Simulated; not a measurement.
## Molecular dynamics, with input and output: C$_{2}$H$_{6}$AlFO (part 4 of 4)

C$_{2}$H$_{6}$AlFO; UKS B3LYP-D4/6-31G. It belongs to a series of runs on one base structure; here: dynamics from the start.

Geometry of the input (Å):
```
Al -0.3229  -0.0918  -0.0651
F  1.5877  -0.6148  0.6591
O  -0.2113  1.1354  -1.1714
C  1.2440  1.3395  -0.9441
H  1.6964  0.3484  -0.0828
C  -1.5920  -1.2676  0.8758
H  1.3635  2.3477  -0.5382
H  1.7243  1.3046  -1.9254
H  -2.5196  -1.3822  0.3143
H  -1.8355  -0.8709  1.8622
H  -1.1346  -2.2483  1.0156
```

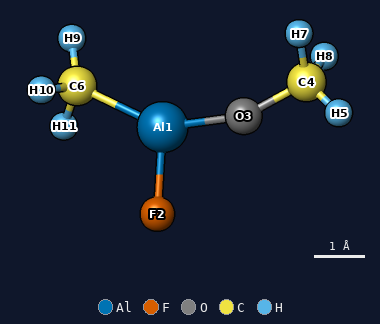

**Figure 1.** The geometry at step 124 of the log (ball-and-stick view, seen at a tilt; atoms are numbered from 1 in the order of the input).

Trajectory as extended XYZ, continued:
```
11
Properties=species:S:1:pos:R:3:forces:R:3 step=98 time_fs=49.0 energy=-13532.84232 temperature=1732.3
Al   -0.3125   -0.2180    0.0759    3.9731  -0.9446   1.5648
F     1.3751   -0.8819    0.8851   -3.0103   0.6890  -1.0578
O     0.4562    1.0293   -0.8018   -1.3563   0.7797  -1.1625
C     1.0522    2.0172   -1.7086    1.3709  -0.7460   1.3246
H     2.1242    1.9819   -1.3380   -0.8345   0.5342  -0.7048
C    -1.8361   -1.3089    0.7705   -0.4022   0.0359  -1.5096
H     0.6565    3.0834   -1.4860    0.2509  -1.8087  -0.9422
H     1.0959    1.6148   -2.7869   -0.6925   1.0498   1.4204
H    -2.7554   -1.3971    0.1204    0.9672   0.1930   0.5482
H    -2.1384   -0.9692    1.7534   -0.0110   0.1084   0.3709
H    -1.3608   -2.3008    0.8454   -0.2552   0.1094   0.1481
11
Properties=species:S:1:pos:R:3:forces:R:3 step=101 time_fs=50.5 energy=-13532.73699 temperature=1641.4
Al   -0.3050   -0.2204    0.0793    3.8524  -0.8752   1.5058
F     1.3729   -0.8957    0.8974   -3.0330   0.6973  -1.0728
O     0.4849    1.0265   -0.7886   -1.1515   0.9641  -1.3173
C     1.0227    2.0288   -1.7288   -1.2632  -0.8048   0.9976
H     2.0116    2.0732   -1.4587    2.9330   0.2068   0.8863
C    -1.8490   -1.2984    0.7580   -0.2453  -0.2495  -1.8276
H     0.6681    3.0738   -1.5058   -0.5750  -1.1286  -0.8490
H     1.1065    1.6405   -2.7643   -1.1920   0.5403   0.2435
H    -2.7832   -1.4105    0.1264    1.1348   0.2805   0.5151
H    -2.1395   -0.9781    1.7377   -0.1252   0.2849   0.7857
H    -1.3509   -2.2817    0.8295   -0.3351   0.0841   0.1327
11
Properties=species:S:1:pos:R:3:forces:R:3 step=105 time_fs=52.5 energy=-13532.51826 temperature=1456.1
Al   -0.2902   -0.2246    0.0858    3.6572  -0.7827   1.4206
F     1.3645   -0.9128    0.9119   -3.0181   0.7057  -1.0791
O     0.5210    1.0249   -0.7737   -0.7845   1.2775  -1.5466
C     0.9797    2.0415   -1.7524   -1.0218  -1.8869   2.2496
H     1.9645    2.2025   -1.5890    3.9347  -0.0146   1.4447
C    -1.8668   -1.2850    0.7366    0.5383  -0.0192  -0.6415
H     0.6599    3.0304   -1.5585   -1.9146   0.9025  -0.2549
H     1.0801    1.6889   -2.7336   -1.4629  -0.5668  -1.8779
H    -2.7851   -1.4190    0.1492    0.3607   0.2797  -0.1403
H    -2.1444   -0.9811    1.7409    0.0211   0.2083   0.3071
H    -1.3488   -2.2540    0.8128   -0.3100  -0.1035   0.1183
11
Properties=species:S:1:pos:R:3:forces:R:3 step=109 time_fs=54.5 energy=-13532.67195 temperature=1586.8
Al   -0.2702   -0.2300    0.0942    3.4016  -0.7024   1.3200
F     1.3500   -0.9285    0.9242   -2.9390   0.7117  -1.0685
O     0.5551    1.0263   -0.7627   -0.6488   1.4883  -1.7364
C     0.9347    2.0486   -1.7692    3.6288  -1.4545   2.3275
H     2.0483    2.3279   -1.6675   -0.8616  -0.9871   0.7171
C    -1.8826   -1.2715    0.7133    1.6856   0.4598   1.1277
H     0.5819    3.0170   -1.6214   -2.1190   1.4017   0.2336
H     0.9993    1.7185   -2.7664   -1.2500  -0.8200  -1.4618
H    -2.7751   -1.4171    0.1658   -0.8907   0.1826  -0.9858
H    -2.1484   -0.9763    1.7546    0.2127   0.0394  -0.5684
H    -1.3584   -2.2304    0.8006   -0.2196  -0.3196   0.0950
11
Properties=species:S:1:pos:R:3:forces:R:3 step=112 time_fs=56.0 energy=-13532.72459 temperature=1632.3
Al   -0.2520   -0.2347    0.1018    3.1732  -0.6098   1.1899
F     1.3352   -0.9393    0.9319   -2.8109   0.7024  -1.0355
O     0.5796    1.0297   -0.7571   -0.6744   1.4894  -1.7738
C     0.9075    2.0508   -1.7769    3.9261   0.0348   0.8125
H     2.1024    2.3998   -1.7066   -2.5861  -1.3537   0.4398
C    -1.8912   -1.2605    0.6977    1.7958   0.4968   1.4622
H     0.4715    3.0396   -1.6639   -1.0882  -0.2319   0.2862
H     0.9070    1.7210   -2.8280   -0.8396  -0.4072   0.3887
H    -2.7859   -1.4107    0.1562   -0.8992   0.2293  -0.9921
H    -2.1466   -0.9712    1.7529    0.2004   0.0278  -0.8242
H    -1.3713   -2.2201    0.7938   -0.1971  -0.3780   0.0463
11
Properties=species:S:1:pos:R:3:forces:R:3 step=116 time_fs=58.0 energy=-13532.78403 temperature=1685.0
Al   -0.2237   -0.2417    0.1134    2.8050  -0.3734   0.8801
F     1.3106   -0.9525    0.9405   -2.5035   0.6423  -0.9276
O     0.6108    1.0373   -0.7533   -0.7736   1.2167  -1.5768
C     0.8816    2.0542   -1.7853    2.1384   1.3910  -0.7338
H     2.0878    2.4506   -1.7442   -3.1612  -1.4130   0.2556
C    -1.8981   -1.2447    0.6807    0.9144   0.0108   0.3906
H     0.2931    3.0571   -1.7106    0.5172  -1.8668   0.3962
H     0.7584    1.7116   -2.8932   -0.0324  -0.0086   1.9716
H    -2.8250   -1.3936    0.1135    0.3876   0.4608  -0.1790
H    -2.1384   -0.9629    1.7250   -0.0284   0.1921  -0.4166
H    -1.3955   -2.2185    0.7859   -0.2635  -0.2518  -0.0603
11
Properties=species:S:1:pos:R:3:forces:R:3 step=120 time_fs=60.0 energy=-13533.13701 temperature=1986.3
Al   -0.1915   -0.2492    0.1262    2.2977   0.0204   0.3967
F     1.2808   -0.9644    0.9472   -1.9916   0.4884  -0.7069
O     0.6402    1.0478   -0.7533   -0.8934   0.6462  -1.0732
C     0.8623    2.0617   -1.7958   -0.8792   1.0311  -1.0865
H     1.9573    2.4489   -1.7719   -1.8261  -0.8373   0.1398
C    -1.9018   -1.2289    0.6649    0.5072  -0.5299  -0.9286
H     0.1323    3.0083   -1.7420    1.4584  -1.8376   0.5858
H     0.6085    1.7008   -2.8876    0.7399   0.0169   1.9725
H    -2.8508   -1.3593    0.0632    1.2555   0.5739   0.4211
H    -2.1315   -0.9469    1.6825   -0.3295   0.4313   0.4260
H    -1.4298   -2.2262    0.7758   -0.3390  -0.0035  -0.1467
11
Properties=species:S:1:pos:R:3:forces:R:3 step=124 time_fs=62.0 energy=-13533.23622 temperature=2069.8
Al   -0.1560   -0.2567    0.1396    1.5550   0.5475  -0.2275
F     1.2471   -0.9753    0.9525   -1.2228   0.1960  -0.3293
O     0.6674    1.0598   -0.7558   -0.9932  -0.1091  -0.3562
C     0.8393    2.0718   -1.8095   -7.0240  -1.6938  -0.2714
H     1.7716    2.4210   -1.7943    3.8953   1.4736   0.0143
C    -1.9037   -1.2146    0.6464    0.8828  -0.5241  -0.9499
H     0.0247    2.8927   -1.7509    1.4752  -0.6037   0.7963
H     0.4858    1.6894   -2.8106    1.1479  -0.3656   0.5956
H    -2.8321   -1.3035    0.0268    0.9703   0.5111   0.3020
H    -2.1364   -0.9153    1.6541   -0.3842   0.4220   0.5633
H    -1.4767   -2.2343    0.7604   -0.3023   0.1460  -0.1371
11
Properties=species:S:1:pos:R:3:forces:R:3 step=128 time_fs=64.0 energy=-13533.22381 temperature=2059.3
Al   -0.1184   -0.2634    0.1526    0.4951   1.1629  -0.9549
F     1.2110   -0.9858    0.9571   -0.1587  -0.2744   0.2419
O     0.6922    1.0715   -0.7592   -1.0410  -0.8761   0.3955
C     0.7957    2.0769   -1.8237   -5.3243  -2.8461   1.6429
H     1.7176    2.4437   -1.8167    3.8880   1.7911  -0.2891
C    -1.9026   -1.2018    0.6253    1.7197   0.0817   0.4621
H    -0.0309    2.7571   -1.7292    0.0628   1.5762   1.0231
H     0.4048    1.6625   -2.7144    0.8581  -1.1882  -1.8058
H    -2.7792   -1.2283   -0.0001   -0.2008   0.4105  -0.4629
H    -2.1551   -0.8685    1.6442   -0.1392   0.0782  -0.2059
H    -1.5348   -2.2375    0.7400   -0.1597   0.0843  -0.0469
11
Properties=species:S:1:pos:R:3:forces:R:3 step=131 time_fs=65.5 energy=-13533.28222 temperature=2110.7
Al   -0.0896   -0.2673    0.1616   -0.5006   1.6704  -1.5594
F     1.1835   -0.9940    0.9609    0.8221  -0.7562   0.8036
O     0.7092    1.0790   -0.7612   -0.9993  -1.2908   0.8132
C     0.7514    2.0749   -1.8313    0.8838  -1.7795   2.1822
H     1.7753    2.5048   -1.8399   -0.9691  -0.0565  -0.4061
C    -1.8984   -1.1922    0.6101    2.0111   0.5690   1.2588
H    -0.0677    2.6894   -1.6879   -1.1276   2.7664   1.0246
H     0.3666    1.6152   -2.6807    0.6579  -1.2897  -2.5619
H    -2.7413   -1.1613   -0.0299   -0.7817   0.3860  -0.8862
H    -2.1732   -0.8307    1.6337    0.0579  -0.1821  -0.6832
H    -1.5827   -2.2377    0.7233   -0.0544  -0.0371   0.0143
11
Properties=species:S:1:pos:R:3:forces:R:3 step=135 time_fs=67.5 energy=-13533.18228 temperature=2025.1
Al   -0.0520   -0.2705    0.1714   -1.9599   2.3788  -2.4078
F     1.1486   -1.0065    0.9674    2.2477  -1.5335   1.6786
O     0.7298    1.0863   -0.7622   -0.8822  -1.4922   1.0266
C     0.6942    2.0673   -1.8360    1.7499  -0.9582   0.9436
H     1.8182    2.5830   -1.8835   -3.2960  -1.1422  -0.2515
C    -1.8874   -1.1777    0.5932    1.1309   1.0155   0.5950
H    -0.1483    2.6856   -1.6019   -0.0030   1.6015   0.1010
H     0.3396    1.5155   -2.7126    0.9361   0.2933  -0.7235
H    -2.7135   -1.0595   -0.0966   -0.0865   0.1990  -0.3272
H    -2.1952   -0.7865    1.5974    0.1570  -0.2936  -0.6493
H    -1.6484   -2.2392    0.7015    0.0059  -0.0685   0.0144
11
Properties=species:S:1:pos:R:3:forces:R:3 step=139 time_fs=69.5 energy=-13533.03782 temperature=1902.9
Al   -0.0171   -0.2702    0.1779   -3.2760   2.9989  -3.1597
F     1.1182   -1.0220    0.9774    3.5040  -2.3105   2.5244
O     0.7482    1.0901   -0.7607   -0.8271  -1.4068   0.9477
C     0.6422    2.0566   -1.8375    0.3434  -0.2991   0.2011
H     1.7416    2.6199   -1.9365   -3.1190  -1.3082   0.0131
C    -1.8728   -1.1600    0.5778    0.2014   1.1221  -1.0402
H    -0.2285    2.7413   -1.5130    1.5225  -0.3392  -1.1095
H     0.3465    1.4260   -2.7732    0.6970   1.6902   1.0307
H    -2.6882   -0.9510   -0.1748    0.9022  -0.2450   0.6038
H    -2.2119   -0.7525    1.5383    0.0299  -0.0946   0.0602
H    -1.7140   -2.2424    0.6799    0.0217   0.1921  -0.0716
11
Properties=species:S:1:pos:R:3:forces:R:3 step=142 time_fs=71.0 energy=-13533.08605 temperature=1943.6
Al    0.0060   -0.2672    0.1798   -3.9061   3.2488  -3.4796
F     1.1000   -1.0367    0.9881    4.0788  -2.7218   2.9590
O     0.7607    1.0907   -0.7581   -0.8138  -1.2540   0.8127
C     0.6042    2.0479   -1.8380   -0.5228  -0.2693   0.1322
H     1.6066    2.6157   -1.9766   -1.7149  -0.8367   0.1672
C    -1.8612   -1.1444    0.5645    0.0635   1.0300  -1.8496
H    -0.2546    2.7793   -1.4710    1.6206  -1.1370  -1.5274
H     0.3694    1.3976   -2.7973    0.1546   1.9066   1.4556
H    -2.6494   -0.8747   -0.2207    1.0631  -0.5155   0.8566
H    -2.2234   -0.7299    1.4938   -0.1002   0.1109   0.6164
H    -1.7626   -2.2406    0.6622    0.0773   0.4380  -0.1430
11
Properties=species:S:1:pos:R:3:forces:R:3 step=146 time_fs=73.0 energy=-13533.15725 temperature=2002.7
Al    0.0320   -0.2592    0.1780   -4.0226   3.0512  -3.3288
F     1.0828   -1.0611    1.0077    4.1276  -2.8127   3.0473
O     0.7757    1.0889   -0.7530   -0.7648  -0.8985   0.5194
C     0.5514    2.0349   -1.8380   -3.0118  -1.8394   1.0258
H     1.3850    2.5902   -2.0255    2.8751   1.5363  -0.1402
C    -1.8455   -1.1206    0.5417    0.2967   1.0900  -1.4972
H    -0.2389    2.7921   -1.4651    0.5800  -1.3031  -1.3409
H     0.4023    1.4206   -2.7830   -0.7872   1.0975   0.8550
H    -2.5642   -0.7902   -0.2551    0.4843  -0.5522   0.4355
H    -2.2416   -0.6962    1.4547   -0.0050   0.1031   0.6181
H    -1.8243   -2.2234    0.6336    0.2277   0.5278  -0.1940
11
Properties=species:S:1:pos:R:3:forces:R:3 step=150 time_fs=75.0 energy=-13533.11715 temperature=1968.9
Al    0.0523   -0.2470    0.1716   -3.3918   2.1267  -2.4362
F     1.0740   -1.0910    1.0334    3.4304  -2.3086   2.5241
O     0.7888    1.0849   -0.7467   -0.7524  -0.3297   0.0208
C     0.4901    2.0164   -1.8346   -0.7241  -1.7897   2.0921
H     1.2621    2.6180   -2.0790    3.8078   1.8732  -0.0326
C    -1.8288   -1.0934    0.5144    0.7296   1.3208   0.0890
H    -0.2049    2.7592   -1.5077   -1.6762  -0.0665  -0.2352
H     0.4055    1.4821   -2.7408   -1.5464  -0.7569  -1.1646
H    -2.4623   -0.7253   -0.2749   -0.6192  -0.1549  -0.6114
H    -2.2592   -0.6595    1.4370    0.3502  -0.1621  -0.0563
H    -1.8772   -2.1871    0.5977    0.3921   0.2476  -0.1896
```

The B3LYP-D4/6-31G dynamics run behind this (11 atoms in its input) took 9.1 min of wall time on one thread (processor not recorded). Command: `dft run input.yaml --threads 1 --pin off --max-ram 2048MiB --backend cpu --events-out ev --progress --plain --runs-dir out`. The program was a development build.
